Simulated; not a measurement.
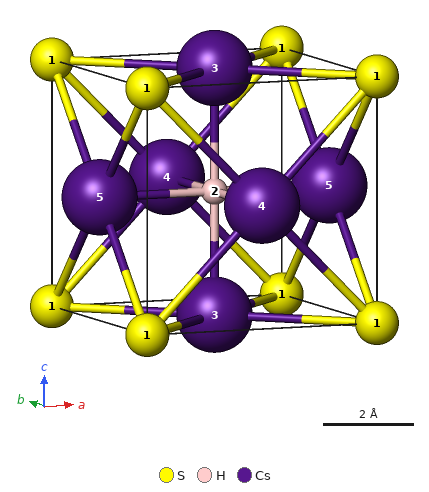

Figure 1. The input geometry (ball-and-stick view of the cell of the calculation, seen at an oblique angle; atoms are numbered from 1 in the order of the input).

**Cs₃HS: single-point calculation**

Cs₃HS (5 atoms in the cell), computed with DFT PBEsol, scalar-relativistic, plane waves, PAW, no spin polarisation.

It belongs to a series of runs on one base structure; here: volume × 1.000 of the coarse rest volume. Figures and captions count atoms from 1; the log counts them from 0 in places.

### Input
```yaml
crystal:
  lattice:
    - [5.5737, 0.0, 0.0]
    - [0.0, 5.5737, 0.0]
    - [0.0, 0.0, 5.5737]
  atoms:
    - { symbol: S, position: [0.0, 0.0, 0.0] }
    - { symbol: H, position: [0.5, 0.5, 0.5] }
    - { symbol: Cs, position: [0.5, 0.5, 0.0] }
    - { symbol: Cs, position: [0.5, 0.0, 0.5] }
    - { symbol: Cs, position: [0.0, 0.5, 0.5] }
basis:
  ecutwfc: 420
kpoints:
  mp_grid: { grid: [6, 6, 6] }
hamiltonian:
  xc: pbesol
scf:
  occupations: { method: gaussian, width: 0.02 }
output:
  forces: true
  stress: true
  eigenvalues: true
```

Run on 1 thread of an Arm (aarch64) CPU, shared host.

Launched with:
```bash
dft run input.yaml --threads 1 --pin off --max-ram 1228MiB --backend cpu --events-out ev --progress --plain --runs-dir out
```

### The program's output
```
Engine: dft, aarch64-unknown-linux-gnu
Pseudopotentials: kind: paw
Pseudopotential: S, paw, valence charge 6, recommended cutoff 420 eV (normal), S.paw
Pseudopotential: H, paw, valence charge 1, recommended cutoff 420 eV (normal), H.paw
Pseudopotential: Cs, paw, valence charge 9, recommended cutoff 420 eV (normal), Cs.paw
Functional definition: PBEsol
  exchange = pbesol_x
  correlation = pbesol_c
Crystal: 5 atoms, lattice volume = 173.153 Å³
Basis set: ecut = 420 eV, 3407 PW (Γ), exchange–correlation on 80×80×80 points (8 copies of the dense FFT grid, shifted against one another)
Bands: 22, of which v1, the nominal top of the filled ones, is band 17 counted from 1 (16 counted from 0)
Symmetry: 48 space group operations
Space group: Pm-3m (ITA 221), of the structure as read, at distance tolerance 5.6e-5 Å
k-points: 20 of 216
Non-local potential: S, projectors of the file, l = 0: 2, l = 1: 2, l = 2: 2
Non-local potential: H, projectors of the file, l = 0: 2, l = 1: 1
Non-local potential: Cs, projectors of the file, l = 0: 3, l = 1: 2, l = 2: 2, l = 3: 2
PAW form: soft (Blöchl's): semilocal exchange-correlation on the pseudo side does not see the compensation charge
PAW frozen core: S, regenerated for the run's functional, and the local potential with it (the file was generated under x = pbe(κ = 0.804, μ = 0.2195149727645171), c = pbe(β = 0.06672455060314922))
PAW frozen core: Cs, regenerated for the run's functional, and the local potential with it (the file was generated under x = pbe(κ = 0.804, μ = 0.2195149727645171), c = pbe(β = 0.06672455060314922))
PAW one-centre angular grid: S, 110 points (default); XC on 64 Gauss nodes
PAW one-centre angular grid: H, 110 points (default); XC on 64 Gauss nodes
PAW one-centre angular grid: Cs, 194 points (default); XC on 64 Gauss nodes
Initial density: superposition of atomic densities (neutral atoms: chi_scale 0, normalization atom), corrected by the library's trained network
Initial wavefunctions: pseudopotential atomic-orbital guess
Functional: x = pbesol(κ = 0.804, μ = 0.12345679012345678), c = pbesol(β = 0.046)
SCF iter   1: F=—  HF=-17660.955787 eV  |F-HF|=—  |Δ(HF+E_count)|=         —  Δρ=4.16e-3  dr2=8.10e-2  ethr=1.77e-3  ⟨swp⟩=11.2  Hψ=2663  notcnv=0
preconditioner: auto → Resta (q_TF=auto, 2.080 Å⁻¹)  ε∞=3.2  [insulator: Δε(μ)=2.024 eV  Ē_g=10.012 eV  σ=0.020 eV  W_gap=1.00  n_scr=26 (ndim 8)  ℏωp=14.9 eV  f_vac=0.000  D(μ)=0.00/eV (n_scr^D=0)  ε∞_Penn≈3.2]
SCF iter   2: F=—  HF=-17660.936309 eV  |F-HF|=—  |Δ(HF+E_count)|=   1.95e-2  Δρ=1.32e-3  dr2=3.51e-3  ethr=2.38e-4  ⟨swp⟩=2.0  Hψ=767  notcnv=0  defer=10
SCF iter   3: F=—  HF=-17660.935725 eV  |F-HF|=—  |Δ(HF+E_count)|=   5.84e-4  Δρ=6.89e-4  dr2=1.21e-3  ethr=1.03e-5  ⟨swp⟩=2.0  Hψ=525  notcnv=0
automatic band count: iteration 3 solves 21 bands in place of 22: the levels show a gap, and the empty bands left out lie too high to hold charge; the band table lists the bands solved (type scf.n_extra_bands for more)
SCF iter   4: F=—  HF=-17660.935519 eV  |F-HF|=—  |Δ(HF+E_count)|=   2.06e-4  Δρ=1.03e-4  dr2=2.28e-5  ethr=3.57e-6  ⟨swp⟩=2.8  Hψ=740  notcnv=0
SCF iter   5: F=—  HF=-17660.935563 eV  |F-HF|=—  |Δ(HF+E_count)|=   4.43e-5  Δρ=2.33e-5  dr2=1.25e-6  ethr=6.70e-8  ⟨swp⟩=2.0  Hψ=749  notcnv=0
SCF iter   6: F=-17660.935564 eV  HF=-17660.935564 eV  |F-HF|=3.31e-8  |Δ(HF+E_count)|=   6.58e-7  Δρ=5.44e-6  dr2=4.57e-8  ethr=2.94e-10  ⟨swp⟩=6.8  Hψ=1940  notcnv=0
SCF 1 converged in 6 iterations: F = -17660.935564 eV  dr2 = 4.57e-8
  greatest PAW one-centre occupation: 0.927 electrons in one spin orbital (limit 2), on the Cs atom at site 4 (counted from 0), in its partial waves of l = 0
```

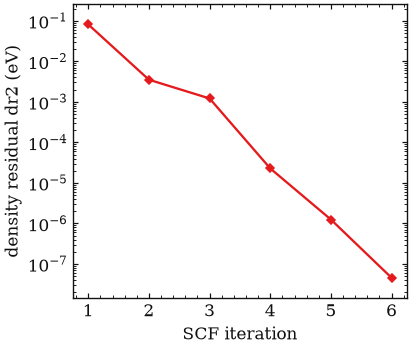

Figure 2. Convergence of the self-consistent field: density residual dr2 against the SCF iteration. The residual falls at every step.

```
SCF converged after 6 iterations
Free energy (F): -17660.935564 eV
Harris-Foulkes:  -17660.935564 eV  (|F-HF|=3.31e-8)
Internal energy: -17660.935564 eV  (E = F + TS)
E sigma→0 (E₀):  -17660.935564 eV
Fermi energy:    6.209980 eV
--- Per-component energies (eV) ---
  E_band       = -137.437532
  E_kinetic    = 547.824812
  E_local      = -777.609305  (includes V_loc(G=0)·N_el)
  E_nonlocal   = 123.313485
  E_hartree    = 259.666182
  E_xc         = -624.745373
  E_vxc        = -479.672994  (∫ρ·V_xc dr)
  E_paw        = -15535.032514  (= ΣΔE_a)
  E_vpaw       = -70.624291  (= ΣTr[D̂ρ^β])
  E_aug_tail   = -0.001136  (compensation charges beyond the density's cutoff)
  E_ewald      = -1654.846144
  E_core_change = 0.494429  (= ΣΔE_core)
  E_smearing   = -0.000000  (= −TS)
  E_closure    = 0.000000  (closes the sum)
  Σ components = -17660.935564   (vs F -17660.935564, Δ=0.00e0)
--- Forces (eV/Å), atoms counted from 1 ---
  atom   1  S      0.00000000    -0.00000000     0.00000000
  atom   2  H      0.00000000    -0.00000000     0.00000000
  atom   3  Cs    -0.00000000    -0.00000000     0.00000000
  atom   4  Cs    -0.00000000    -0.00000000     0.00000000
  atom   5  Cs     0.00000000     0.00000000     0.00000000
  max |Σ_I F_I| component: 5.78e-30 eV/Å
--- Stress (GPa, compression-positive) ---
       -0.432798      -0.000000       0.000000
       -0.000000      -0.432798       0.000000
        0.000000       0.000000      -0.432798
  P = ⅓ Tr σ = -0.4328 GPa (-4.328 kbar)
--- Band table (eV; the first three rows and the last of 20) ---
  k-point 0: bands = ["-16.8857", "-16.5466", "-16.5466", "-4.6581", "-4.2641", "-4.2641", "-4.2641", "-3.3318", "-3.3318", "-3.3318", "-2.8835", "-2.8835", "-2.8835", "2.5030", "4.9915", "4.9915", "4.9915", "7.2000", "7.5490", "7.5490", "7.9001"]
  k-point 1: bands = ["-16.8662", "-16.5670", "-16.5462", "-4.7272", "-4.2165", "-4.2165", "-4.1426", "-3.3578", "-3.3578", "-3.3486", "-3.0002", "-2.9232", "-2.9232", "2.7408", "4.7237", "4.9211", "4.9211", "7.5806", "7.8097", "7.8581", "7.9856"]
  k-point 2: bands = ["-16.8156", "-16.6192", "-16.5454", "-4.8103", "-4.0981", "-4.0981", "-3.9199", "-3.4433", "-3.4433", "-3.3817", "-3.2563", "-2.9914", "-2.9914", "3.2524", "4.3350", "4.7967", "4.7967", "8.2012", "8.2820", "8.4951", "8.6182"]
  k-point 19: bands = ["-16.6554", "-16.6554", "-16.6554", "-5.0146", "-4.6468", "-4.1547", "-4.1547", "-4.1547", "-2.9116", "-2.9116", "-2.8629", "-2.8629", "-2.8629", "4.9165", "4.9165", "4.9165", "5.2199", "7.3870", "7.3870", "7.3870", "8.3333"]
```

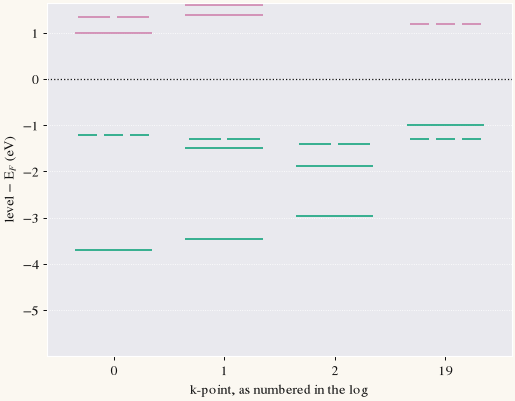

Figure 3. Kohn–Sham levels near the Fermi level (dotted) at the few k-points that the log prints; levels within 0.02 eV of each other stand side by side. Among these points the highest filled and lowest empty levels are 1.98 eV apart, which is the gap on the mesh.

### Summary

| quantity | value |
| --- | --- |
| outcome | converged |
| space group (tolerance 0.01 Å) | Pm-3m (221) |
| electrons treated | 34 |
| free energy | −17660.9356 eV |
| Fermi energy | 6.210 eV |
| gap on the k-point mesh | 1.98 eV |
| pressure | −0.43 GPa |
| largest force (length of the vector) | under 0.001 eV/Å |
| wall time | 10 s |
| peak memory | 0.47 GiB |
